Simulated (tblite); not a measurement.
## C₃H₁₁NOSi₃: geometry relaxation

System: C₃H₁₁NOSi₃.
Method: GFN2-xTB geometry optimisation, gas phase (tblite 0.8.0).

It belongs to a series of runs on one base structure; here: H on C replaced by CH2NH2.

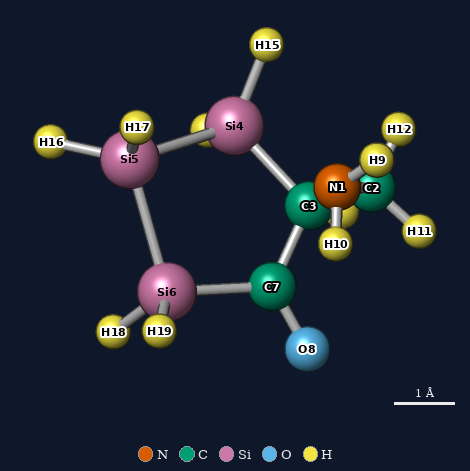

Figure 1. The starting structure (ball-and-stick view, seen at a tilt; atoms are numbered from 1 in the order of the input).

Summary

```tsv
quantity	value
outcome	converged
total energy	−656.9900 eV
hardware	1 CPU thread, shared host
wall time	1.3 s
peak memory	0.18 GiB
```

The input
```
{"job": {"kind": "relax", "xc": "GFN2-xTB", "basis": "xTB"}, "charge": 0, "multiplicity": 1}
N     -1.696900     0.691400     1.007000
C     -1.909400    -0.200400    -0.140700
C     -0.584300    -0.571100    -0.840800
Si     0.559800    -1.708400     0.108500
Si     1.966500    -0.249100     1.229700
Si     1.646100     1.314300    -0.471100
C      0.089100     0.696500    -1.344400
O     -0.339500     1.388600    -2.251800
H     -2.550800     0.685900     1.578400
H     -1.656200     1.655200     0.664300
H     -2.597300     0.276200    -0.835600
H     -2.407100    -1.118200     0.225500
H     -0.867100    -1.135200    -1.734800
H      1.367200    -2.512700    -0.852700
H     -0.175700    -2.638000     1.019800
H      3.368900    -0.740400     1.335800
H      1.439400     0.204900     2.544700
H      2.837100     1.286900    -1.371300
H      1.500400     2.682900     0.122000
```

The first line tells a small driver script what to run in tblite; the rest is the geometry in Å.

Launched with:
```bash
OMP_NUM_THREADS=1 python <driver script> task.json out
```

The program's output
```
step      E/eV     max force
  0    -656.39472    2.031
  1    -656.52294    1.163
  2    -656.59832    0.969
  3    -656.62741    0.618
  4    -656.64882    0.530
  5    -656.68251    0.416
  6    -656.70196    0.440
  7    -656.73361    0.398
  8    -656.74861    0.263
  9    -656.75889    0.231
 10    -656.76691    0.192
 11    -656.77579    0.240
 12    -656.78318    0.238
 13    -656.78861    0.152
 14    -656.79249    0.178
 15    -656.79586    0.160
 16    -656.79916    0.160
 17    -656.80232    0.143
 18    -656.80537    0.126
 19    -656.80857    0.144
 20    -656.81210    0.148
 21    -656.81625    0.190
 22    -656.82137    0.169
 23    -656.82729    0.189
 24    -656.83303    0.184
 25    -656.83739    0.144
 26    -656.84023    0.137
 27    -656.84248    0.120
 28    -656.84475    0.108
 29    -656.84691    0.120
 30    -656.84871    0.125
 31    -656.85027    0.120
 32    -656.85199    0.100
 33    -656.85406    0.118
 34    -656.85623    0.150
 35    -656.85829    0.148
 36    -656.86044    0.123
 37    -656.86289    0.126
 38    -656.86544    0.113
 39    -656.86771    0.120
 40    -656.86977    0.143
 41    -656.87210    0.146
 42    -656.87505    0.132
 43    -656.87825    0.126
 44    -656.88118    0.150
 45    -656.88393    0.134
 46    -656.88693    0.120
 47    -656.89040    0.149
 48    -656.89356    0.151
 49    -656.89582    0.218
 50    -656.89875    0.180
 51    -656.90272    0.153
 52    -656.90660    0.151
 53    -656.91087    0.158
 54    -656.91382    0.113
 55    -656.91609    0.101
 56    -656.91793    0.170
 57    -656.91740    0.480
 58    -656.92106    0.130
 59    -656.92267    0.110
 60    -656.92659    0.112
 61    -656.92945    0.105
 62    -656.93241    0.114
 63    -656.93450    0.130
 64    -656.93542    0.350
 65    -656.93827    0.108
 66    -656.94102    0.140
 67    -656.94432    0.116
 68    -656.94580    0.113
 69    -656.94718    0.224
 70    -656.94940    0.262
 71    -656.95212    0.290
 72    -656.95510    0.167
 73    -656.95735    0.272
 74    -656.95886    0.112
 75    -656.96043    0.120
 76    -656.96190    0.202
 77    -656.96317    0.130
 78    -656.96400    0.114
 79    -656.96516    0.088
 80    -656.96639    0.084
 81    -656.96796    0.087
 82    -656.96899    0.228
 83    -656.97067    0.098
 84    -656.97202    0.086
 85    -656.97462    0.091
 86    -656.97564    0.082
 87    -656.97718    0.088
 88    -656.97804    0.067
 89    -656.97879    0.073
 90    -656.97921    0.187
 91    -656.97974    0.080
 92    -656.98038    0.048
 93    -656.98104    0.058
 94    -656.98170    0.071
 95    -656.98216    0.067
 96    -656.98249    0.058
 97    -656.98280    0.039
 98    -656.98321    0.051
 99    -656.98365    0.044
100    -656.98396    0.046
101    -656.98411    0.048
102    -656.98424    0.047
103    -656.98445    0.041
104    -656.98479    0.047
105    -656.98523    0.053
106    -656.98560    0.037
107    -656.98583    0.036
108    -656.98603    0.035
109    -656.98631    0.045
110    -656.98672    0.057
111    -656.98719    0.061
112    -656.98760    0.074
113    -656.98798    0.067
114    -656.98831    0.041
115    -656.98857    0.032
116    -656.98876    0.039
117    -656.98889    0.028
118    -656.98901    0.025
119    -656.98914    0.024
120    -656.98928    0.028
121    -656.98940    0.028
122    -656.98951    0.028
123    -656.98961    0.024
124    -656.98969    0.020
125    -656.98975    0.021
126    -656.98980    0.023
127    -656.98987    0.021
128    -656.98993    0.017
129    -656.98997    0.013
130    -656.99000    0.010
131    -656.99001    0.010
```

Trajectory as extended XYZ (Å, eV, eV/Å), 6 of the 132 frames kept, from step=0 to step=131
```
19
Properties=species:S:1:pos:R:3:forces:R:3 step=0 energy=-656.39472
N    -1.6969    0.6914    1.0070   -0.4620   0.1990   0.0320
C    -1.9094   -0.2004   -0.1407    0.0510  -0.1820   0.4820
C    -0.5843   -0.5711   -0.8408   -0.6840   0.3350  -0.7730
Si    0.5598   -1.7084    0.1085    0.6970  -0.9530   1.2950
Si    1.9665   -0.2491    1.2297   -0.1360   0.1740  -0.0940
Si    1.6461    1.3143   -0.4711    1.5270   0.6040   1.1960
C     0.0891    0.6965   -1.3444   -0.3230   0.4160  -0.2980
O    -0.3395    1.3886   -2.2518   -0.2900  -0.5870   0.1940
H    -2.5508    0.6859    1.5784    0.4380  -0.1650  -0.0820
H    -1.6562    1.6552    0.6643    0.3370  -0.2240   0.0480
H    -2.5973    0.2762   -0.8356   -0.1120  -0.0060  -0.5450
H    -2.4071   -1.1182    0.2255    0.3320   0.2270  -0.1150
H    -0.8671   -1.1352   -1.7348   -0.2970   0.1010  -0.2170
H     1.3672   -2.5127   -0.8527   -0.4000   0.0970   0.0970
H    -0.1757   -2.6380    1.0198    0.0450   0.2050  -0.5540
H     3.3689   -0.7404    1.3358   -0.4070   0.1700   0.1790
H     1.4394    0.2049    2.5447    0.3630  -0.2160  -0.2800
H     2.8371    1.2869   -1.3713   -0.5650   0.1620   0.0190
H     1.5004    2.6829    0.1220   -0.1120  -0.3580  -0.5840
19
Properties=species:S:1:pos:R:3:forces:R:3 step=26 energy=-656.84023
N    -1.5178    0.5747    0.9958    0.0720  -0.0280   0.1130
C    -1.8475   -0.2244   -0.1765   -0.0180   0.0560   0.0430
C    -0.5535   -0.6002   -0.9098   -0.0560  -0.0360   0.0020
Si    0.5100   -1.7450    0.2020   -0.0320   0.0260  -0.0370
Si    1.8738   -0.1988    1.2695   -0.0550  -0.0700  -0.0290
Si    1.6194    1.4206   -0.3658    0.0200  -0.0320   0.0070
C     0.0834    0.7168   -1.3134    0.0230  -0.0350  -0.0890
O    -0.3791    1.3678   -2.2260   -0.0030   0.0240  -0.0530
H    -2.3272    0.6759    1.5980   -0.0190  -0.0330   0.0170
H    -1.2424    1.5113    0.7130    0.0020  -0.0450  -0.0220
H    -2.5292    0.2991   -0.8662    0.0190   0.0080  -0.0490
H    -2.3489   -1.1369    0.1594   -0.0110   0.0500   0.0150
H    -0.8629   -1.1073   -1.8278    0.0250  -0.0270  -0.0560
H     1.2467   -2.6476   -0.7073   -0.0490   0.0390   0.0320
H    -0.4430   -2.6102    0.9051    0.0440  -0.0310   0.0460
H     3.2516   -0.7091    1.3829   -0.0080   0.0620   0.0520
H     1.4920    0.1731    2.6364    0.0280   0.0000  -0.0310
H     2.6665    1.4284   -1.3953    0.0140   0.0490   0.0190
H     1.2982    2.8211   -0.0816    0.0040   0.0250   0.0200
19
Properties=species:S:1:pos:R:3:forces:R:3 step=52 energy=-656.90660
N    -1.3276    0.3631    1.1068   -0.0280   0.0790  -0.0950
C    -1.7942   -0.1248   -0.1867   -0.0240   0.0860   0.0450
C    -0.5809   -0.6192   -0.9772   -0.0150  -0.0600   0.0330
Si    0.4348   -1.7437    0.2018    0.0550  -0.0620  -0.0680
Si    1.7886   -0.1607    1.2281   -0.0420  -0.0550  -0.0260
Si    1.5352    1.4463   -0.4168    0.0120  -0.0020   0.0010
C     0.1479    0.6078   -1.4834    0.0220  -0.0110  -0.0240
O    -0.1374    1.0989   -2.5551    0.0240  -0.0220  -0.0590
H    -2.0882    0.4288    1.7753    0.0150   0.0140  -0.0520
H    -0.9282    1.2924    0.9985   -0.0900  -0.0780   0.0760
H    -2.3389    0.6339   -0.7795   -0.0010  -0.0620   0.1380
H    -2.4738   -0.9645   -0.0084    0.0600   0.0550  -0.0190
H    -0.9590   -1.1610   -1.8477   -0.0060   0.0010  -0.0620
H     1.0931   -2.7208   -0.6993   -0.0070   0.0740   0.1220
H    -0.4976   -2.5358    1.0108   -0.0030   0.0090  -0.0420
H     3.1808   -0.5621    1.4766    0.0190  -0.0280  -0.0270
H     1.3078    0.2587    2.5478    0.0350   0.0110   0.0580
H     2.6277    1.7101   -1.3557   -0.0080   0.0090   0.0030
H     1.0000    2.7618   -0.0434   -0.0190   0.0420   0.0000
19
Properties=species:S:1:pos:R:3:forces:R:3 step=79 energy=-656.96516
N    -1.2862    0.2908    1.1917    0.0160  -0.0290  -0.0210
C    -1.7683    0.0109   -0.1600    0.0160   0.0120   0.0010
C    -0.6355   -0.5806   -1.0003    0.0020   0.0240   0.0040
Si    0.3573   -1.7038    0.2179   -0.0060  -0.0490  -0.0730
Si    1.7506   -0.1285    1.1886    0.0420   0.0500  -0.0100
Si    1.4113    1.5034   -0.4353   -0.0030  -0.0050   0.0440
C     0.2779    0.4499   -1.5967   -0.0090   0.0220  -0.0510
O     0.4282    0.5385   -2.8012    0.0030  -0.0320   0.0450
H    -2.0147    0.1565    1.8833   -0.0020   0.0410  -0.0410
H    -0.9544    1.2460    1.2735   -0.0340  -0.0470  -0.0210
H    -2.2039    0.8971   -0.6442    0.0080  -0.0020  -0.0180
H    -2.5529   -0.7477   -0.0939    0.0100   0.0370   0.0210
H    -1.0663   -1.1533   -1.8280   -0.0090   0.0270   0.0500
H     1.1004   -2.6421   -0.6450   -0.0120  -0.0470   0.0040
H    -0.6318   -2.5301    0.9153    0.0210   0.0130   0.0350
H     3.1519   -0.5760    1.2879   -0.0090   0.0010   0.0060
H     1.4288    0.2975    2.5561    0.0080  -0.0180   0.0220
H     2.5269    1.9626   -1.2619   -0.0150   0.0150  -0.0140
H     0.6709    2.7183   -0.0553   -0.0270  -0.0140   0.0180
19
Properties=species:S:1:pos:R:3:forces:R:3 step=105 energy=-656.98523
N    -1.2826    0.2586    1.2009   -0.0230   0.0480  -0.0050
C    -1.7422    0.0737   -0.1757    0.0020   0.0100   0.0060
C    -0.6394   -0.5768   -1.0057   -0.0030  -0.0010   0.0080
Si    0.3394   -1.7109    0.2226   -0.0200  -0.0010  -0.0100
Si    1.7820   -0.1347    1.1351    0.0000   0.0100  -0.0020
Si    1.3291    1.5427   -0.4207    0.0240   0.0020   0.0130
C     0.3415    0.3802   -1.6037   -0.0210  -0.0030   0.0260
O     0.6756    0.3017   -2.7712   -0.0050  -0.0060  -0.0340
H    -2.0463    0.1548    1.8597    0.0090  -0.0060  -0.0180
H    -0.9041    1.1909    1.3288    0.0090  -0.0390   0.0150
H    -2.0826    1.0134   -0.6344    0.0070   0.0010  -0.0100
H    -2.5932   -0.6094   -0.1569   -0.0180  -0.0300  -0.0200
H    -1.0845   -1.1590   -1.8160    0.0080   0.0080   0.0040
H     1.0196   -2.7098   -0.6235    0.0030  -0.0080  -0.0070
H    -0.6485   -2.4819    0.9813    0.0060   0.0190   0.0080
H     3.1925   -0.5591    1.1418    0.0060  -0.0010   0.0130
H     1.5150    0.2225    2.5360    0.0320   0.0120  -0.0040
H     2.3737    2.1739   -1.2261   -0.0170  -0.0080   0.0130
H     0.4454    2.6383    0.0203    0.0030  -0.0040   0.0050
19
Properties=species:S:1:pos:R:3:forces:R:3 step=131 energy=-656.99001
N    -1.3343    0.2277    1.1879    0.0010   0.0000   0.0020
C    -1.7577    0.0654   -0.2010   -0.0010   0.0010   0.0000
C    -0.6308   -0.5776   -1.0032   -0.0020   0.0030  -0.0010
Si    0.3245   -1.6943    0.2576   -0.0030   0.0030  -0.0030
Si    1.8249   -0.1416    1.1240   -0.0050  -0.0010   0.0010
Si    1.3376    1.5454   -0.4077   -0.0010   0.0020  -0.0010
C     0.3415    0.3936   -1.5954    0.0000  -0.0070   0.0010
O     0.6581    0.3384   -2.7694   -0.0040   0.0000   0.0090
H    -2.1275    0.1974    1.8187   -0.0010  -0.0050  -0.0050
H    -0.8774    1.1224    1.3234   -0.0020  -0.0020   0.0010
H    -2.0861    1.0101   -0.6597    0.0050   0.0020   0.0010
H    -2.6081   -0.6199   -0.2116   -0.0030  -0.0010  -0.0040
H    -1.0525   -1.1679   -1.8201   -0.0010  -0.0020   0.0070
H     0.9927   -2.7202   -0.5690    0.0040  -0.0040   0.0000
H    -0.6598   -2.4379    1.0442    0.0000   0.0030  -0.0020
H     3.2246   -0.5957    1.0872    0.0030   0.0030  -0.0010
H     1.6279    0.2383    2.5310    0.0020   0.0000  -0.0050
H     2.3518    2.2127   -1.2198    0.0000   0.0000   0.0020
H     0.4407    2.6130    0.0752    0.0070   0.0040  -0.0010
```

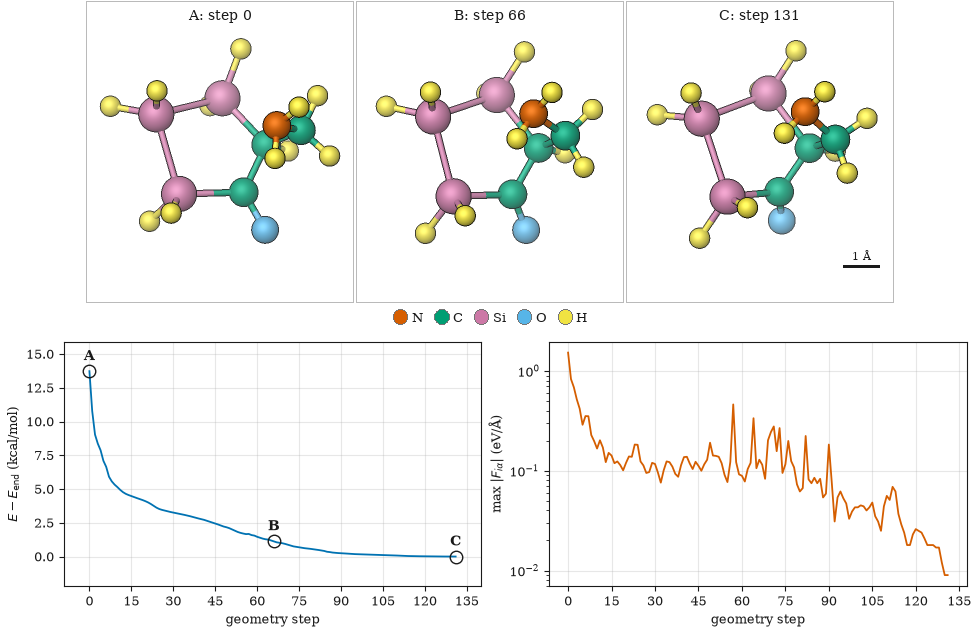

Figure 2. Frames of the relaxation (ball-and-stick view, seen at a tilt) above the curves, on which the letters mark them (steps are counted from 0).

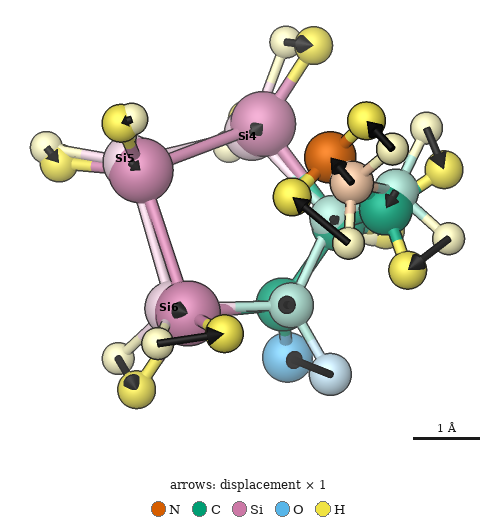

Figure 3. Start (faint) and end (solid) with the displacements as black arrows, at true length (ball-and-stick view, seen at a tilt). The two geometries are laid on each other by the best rigid fit. The atom that moves furthest after the best rigid fit is O8 (1.56 Å). Largest moves by element: O 1.56 Å, H 1.13 Å, N 0.60 Å, C 0.48 Å, Si 0.38 Å. Distances before and after: C3–Si4 1.872 → 1.936 Å, Si6–C7 1.889 → 1.931 Å, Si6–H18 1.493 → 1.461 Å, Si4–H15 1.495 → 1.463 Å. Among the angles that change: Si5–Si6–H18 108.5° → 123.4°, Si5–Si4–H15 113.3° → 124.9°, C2–C3–Si4 116.1° → 105.4°. The energy falls by 13.7 kcal/mol in 131 geometry steps. Largest force component: 1.5 eV/Å at the start, 0.009 eV/Å at the end. (Atoms are counted from 1 in the order of the input.)

Hardware: one thread of Arm Neoverse V1. The machine was shared with other jobs.
